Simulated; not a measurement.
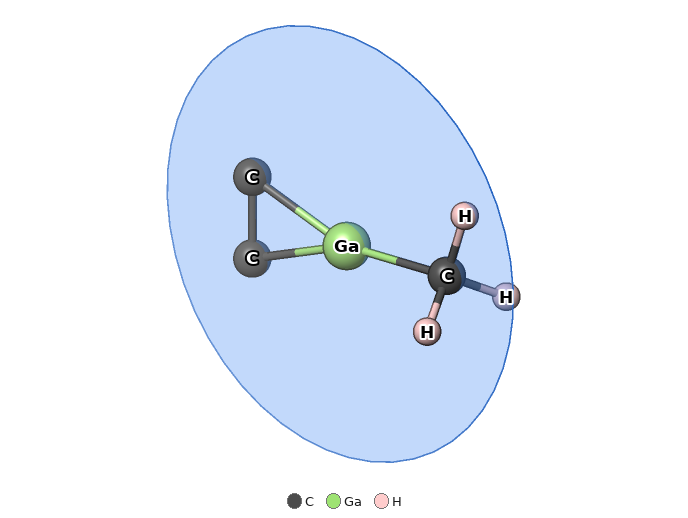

All proper rotation axes (lines) and mirror planes (discs) of the structure are drawn in. Distant atoms are faded towards the background colour. The computed structure is the end point of a PBE0-D4/def2-TZVP optimisation. No frequency run is at hand to confirm it as a minimum.

Question: Name the symmetry elements and the point group.

Answer: It has 1 mirror plane. Point group Cs. The group has 2 operations. The geometry is achiral, and symmetry allows a dipole moment.

Time and hardware: a run of the PBE0-D4/def2-TZVP calculation behind this (7 atoms in its input) took 29 s (wall time) on 2 threads of Intel Xeon Platinum 8259CL. The host was shared, and the program was a development build.
